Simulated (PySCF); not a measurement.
# Run report: H2S2, polarizability calculation

The run: polarizability calculation of H2S2. Method and program: HF/6-31G*, RHF (PySCF 2.14.0).

The geometry comes from this level: PBE0-D4/def2-TZVP.

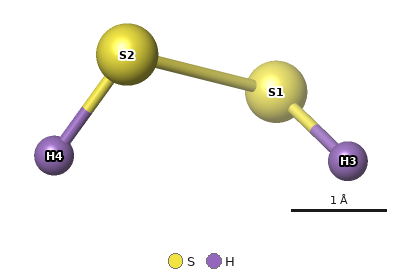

The structure (ball-and-stick view, seen at a tilt; atoms are numbered from 1 in the order of the input).

Input file (job.py)
```python
import numpy
from pyscf import gto, scf
from pyscf.prop.polarizability import rhf

mol = gto.M(
    atom='''
S      1.482452    -1.491391     0.314998
S      0.113799     2.119441     0.127292
H     -0.425982    -2.556025     1.619269
H     -1.170288     1.927993    -2.061597
''',
    unit='bohr',
    max_memory=1860,
    basis='6-31g*',
    verbose=3,
)

myscf = scf.RHF(mol)
myscf.conv_tol = 0.001
myscf.kernel()

e_final = myscf.e_tot
print(f'total energy: {e_final:.8f} hartree')
pol = rhf.Polarizability(myscf)
alpha = pol.polarizability()
print('isotropic polarizability %.4f bohr^3' % (numpy.trace(alpha) / 3))
alpha_w = pol.polarizability_with_freq(freq=0.0774)
beta = pol.hyper_polarizability()
```

Launch command:
```bash
OMP_NUM_THREADS=1 python job.py
```

What the program printed
```
converged SCF energy = -796.170638390166
total energy: -796.17063839 hartree
isotropic polarizability 30.0405 bohr^3
```

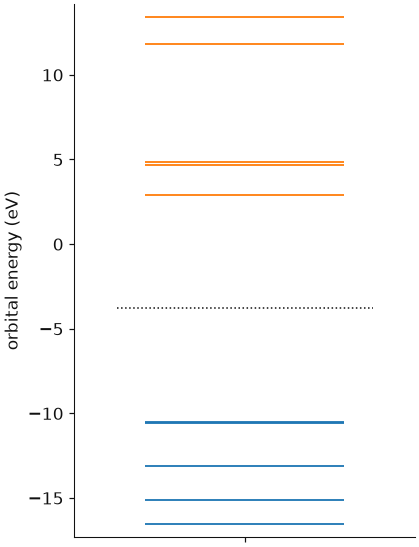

Orbital energies near the frontier; the dotted line parts filled from empty levels, and levels within 0.02 eV of each other stand side by side. Highest filled −10.49 eV, lowest empty 2.91 eV, 13.40 eV apart.

Summary

- outcome: converged
- total energy: −796.170638 hartree
- basis functions: 40
- HOMO: −10.49 eV
- LUMO: 2.91 eV
- dipole moment: 1.53 D
- hardware: 1 thread of Arm Neoverse V1, 24 GiB of memory available, shared host
- wall time: 2.3 s
- peak memory: 0.11 GiB
